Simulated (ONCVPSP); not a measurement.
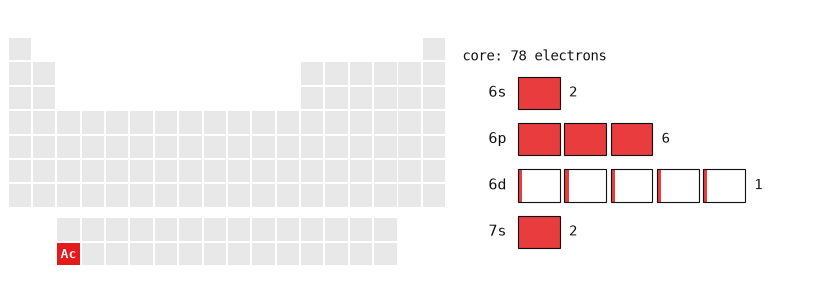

**Figure 1.** Left, the place of actinium in the periodic table; right, the valence shells of the reference configuration: a box for each of the 2l + 1 orbitals, shaded by the share of the shell that is filled, with the electron count at the right.

## Pseudopotential generation for Ac

Actinium (Ac, Z = 89), core [Xe] 4f14 5d10, reference valence 6s2 6p6 6d1 7s2, valence charge 11. Level asked for: ONCV potential, PBE, scalar-relativistic, made with ONCVPSP 4.0.1.

### Input
```
# ATOM AND REFERENCE CONFIGURATION
# atsym  z   nc   nv     iexc    psfile
  Ac 89.00   13    4        4      upf
#
#   n    l    f
    1    0    2.00
    2    0    2.00
    2    1    6.00
    3    0    2.00
    3    1    6.00
    3    2   10.00
    4    0    2.00
    4    1    6.00
    4    2   10.00
    4    3   14.00
    5    0    2.00
    5    1    6.00
    5    2   10.00
    6    0    2.00
    6    1    6.00
    6    2    1.00
    7    0    2.00
#
# PSEUDOPOTENTIAL AND OPTIMIZATION
# lmax
    3
#
#   l,   rc,      ep,       ncon, nbas, qcut
    0    2.05    0.00    5    9    7.30
    1    2.60    0.00    3    6    6.30
    2    3.60    0.00    4    8    5.20
    3    3.80    0.46    4    7    2.70
#
# LOCAL POTENTIAL
# lloc, lpopt,  rc(5),   dvloc0
    4    5    1.95    0.00
#
# VANDERBILT-KLEINMAN-BYLANDER PROJECTORs
# l, nproj, debl
    0    2    2.30
    1    2    2.20
    2    2    3.40
    3    1    1.90
#
# MODEL CORE CHARGE
# icmod, fcfact, rcfact
    0    0.00    0.00
#
# LOG DERIVATIVE ANALYSIS
# epsh1, epsh2, depsh
   -3.00    5.00    0.02
#
# OUTPUT GRID
# rlmax, drl
    6.00    0.01
#
# TEST CONFIGURATIONS
# ncnf
    4
# nvcnf
#   n    l    f
    4
    6    0    2.00
    6    1    6.00
    6    2    1.00
    7    0    1.00
#
    4
    6    0    2.00
    6    1    6.00
    6    2    1.00
    7    0    0.00
#
    4
    6    0    2.00
    6    1    6.00
    6    2    0.00
    7    0    0.00
#
    5
    6    0    2.00
    6    1    6.00
    6    2    1.00
    7    0    1.00
    7    1    1.00
#
```

Command:
```bash
oncvpsp.x < Ac.dat > Ac.out
```

### The program's output (extracts)
```
ONCVPSP  (Optimized Norm-Conservinng Vanderbilt PSeudopotential)
scalar-relativistic version 4.0.1

#   n    l    f        energy (Ha)
    1    0    2.00    -3.9367596E+03
    2    0    2.00    -7.2674669E+02
    2    1    6.00    -6.0996297E+02
    3    0    2.00    -1.8122699E+02
    3    1    6.00    -1.4853843E+02
    3    2   10.00    -1.1881101E+02
    4    0    2.00    -4.5031285E+01
    4    1    6.00    -3.4345182E+01
    4    2   10.00    -2.3124342E+01
    4    3   14.00    -1.1052745E+01
    5    0    2.00    -9.6571554E+00
    5    1    6.00    -6.4360339E+00
    5    2   10.00    -2.9446859E+00
    6    0    2.00    -1.4915869E+00
    6    1    6.00    -7.3944880E-01
    6    2    1.00    -8.2770368E-02
    7    0    2.00    -1.4497874E-01

Reference configufation results
  iterations    26
  all-electron total energy (Ha)   -2.57038766D+04

Begin loop to  construct optimized pseudo wave functions
and semi-local pseudopoentials for all angular momenta

Calculating optimized projector #   1

 for l=   0

    Fraction of norm inside rc  0.822416
    Optimizing pswf for qcut=   7.29 a_B^-1,  ecut=  26.59 Ha
    Residual kinetic energy error=  6.48D-07 Ha
 ERROR pspot:  first pseudo wave function has node,          program will stop
 ERROR pspot: try changing psp parameters for this l
```

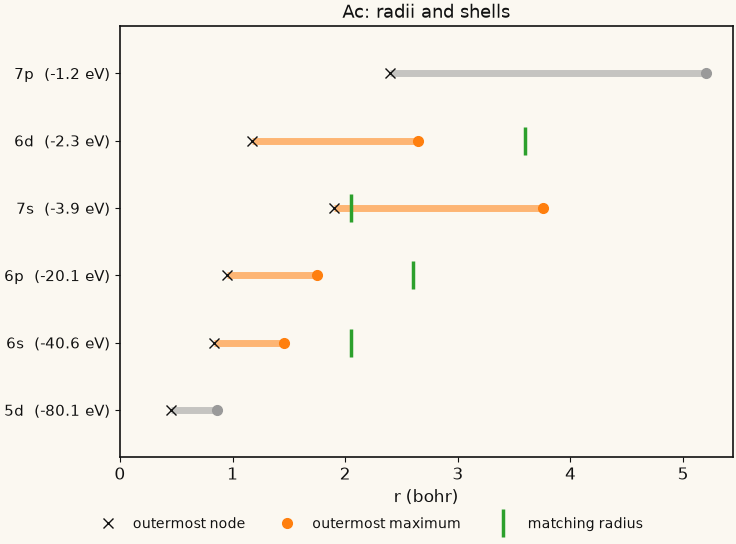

**Figure 2.** Outer shells of the all-electron reference atom: each bar runs from the outermost node (or the nucleus) to the outermost maximum of u(r); the tick is the radius chosen for the pseudo-wave. Shells without a tick have no pseudo-wave of their own. Levels, nodes and maxima are from ld1.x, scalar-relativistic.

- Radii against the shells: 6s: 2.05 bohr, outside the maximum; 6p: 2.60 bohr, outside the maximum; 7s: 2.05 bohr, between node and maximum; 6d: 3.60 bohr, outside the maximum.

### Outcome

- outcome: ended with an error
- hardware: 1 CPU thread, shared host

### Diagnosis

The generator stopped with the message “ERROR pspot: first pseudo wave function has node, program will stop”. In words: the optimised pseudo-wave of the first projector has a node, so the radial equation cannot be inverted for a potential. It was at work on the s channel when it stopped.

Time and hardware: the ONCVPSP run behind this lasted 0.31 s of wall time on one thread (processor not recorded).
